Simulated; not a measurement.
## Te2Pt monolayer (1T): energy less the reference against strain, fitted and tested on a withheld row

System: Te2Pt monolayer (1T), 1 Pt and 2 Te in the cell. From the study “Te2Pt monolayer (1T) under biaxial strain in the plane of the sheet”.

Method: DFT LDA, scalar-relativistic, plane waves, PAW; PAW set soft_1. Settings shared by all rows: cutoff 420 eV. Spin-orbit coupling is left out, which can matter for the heavy elements here. The starting cell was built on a prototype and not taken from a measurement. The PAW files were made for PBE; the program adapts parts of them to the functional of the run, but their partial waves stay those of PBE, an approximation that was not tested in this session. Only the zone centre was solved, so an instability at another wavevector cannot show here.

Energies are extrapolated to zero smearing, and E0 is that at rest; the cell is clamped and the atoms are relaxed.

Computed values, one withheld:

| strain (%) | energy less the reference (meV/atom) |
| --- | --- |
| -3 | 23.53 |
| -2 | 10.37 |
| -1 | 2.56 |
| 0 | 0.00 |
| 1 | 2.52 |
| 2 | ? |
| 3 | 22.10 |
| 4 | 38.70 |
| 5 | 59.51 |

Q: What energy less the reference should the row at strain = 2 % hold? Fit a suitable law to the other rows.

**Law.** Counted from rest, the energy starts with the square of the strain, and a cubic term holds the first anharmonic part. In symbols, E = c2 x² + c3 x³, x in %, with energy less the reference in meV/atom.

**Fit.** Least squares on 7 rows gives c2 = 2.5315 and c3 = -0.029575.

| strain (%) | computed | fit | computed − fit |
| --- | --- | --- | --- |
| -3 | 23.53 | 23.582 | -0.052 |
| -2 | 10.37 | 10.363 | 0.007 |
| -1 | 2.56 | 2.561 | -0.001 |
| 1 | 2.52 | 2.502 | 0.018 |
| 3 | 22.10 | 21.985 | 0.115 |
| 4 | 38.70 | 38.611 | 0.089 |
| 5 | 59.51 | 59.591 | -0.081 |

The cubic term is negative, so stretching costs less than compression of the same size.

**Prediction.** At strain = 2 % the law predicts 9.889 meV/atom. The computed value is 9.96 meV/atom, 0.071 above the prediction. The row lies between fitted rows, so this is an interpolation. The miss is about equal to the rms residual of the fit, 0.066.

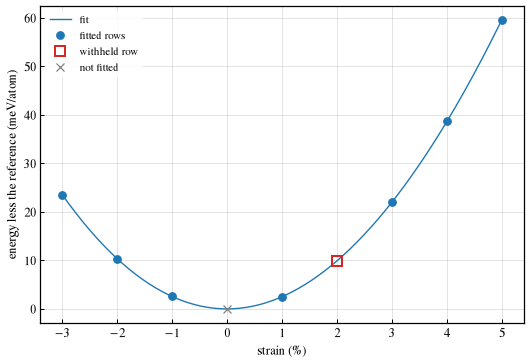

The rows, the fitted law and the withheld row.

Wall times in the study that this comes from, which may hold more runs than are used here (LDA, Te2Pt, 3 atoms, cutoff 420 eV), all on 4 threads of Arm Neoverse V2, shared host:

| run | k-mesh | runs | wall time |
| --- | --- | --- | --- |
| cell relaxation | 6×6×1 | 1 | 9.1 s |
| cell relaxation | 9×9×1 | 2 | 7.8 to 15 s each |
| DFPT phonons | 9×9×1 | 9 | 60 to 77 s each |
| relaxation of atoms | 9×9×1 | 8 | 12 to 16 s each |

[Hosts, paths, dates, database ids (printed as entryN), source tags and the programs' standing remarks are cut or masked in the printed files.]
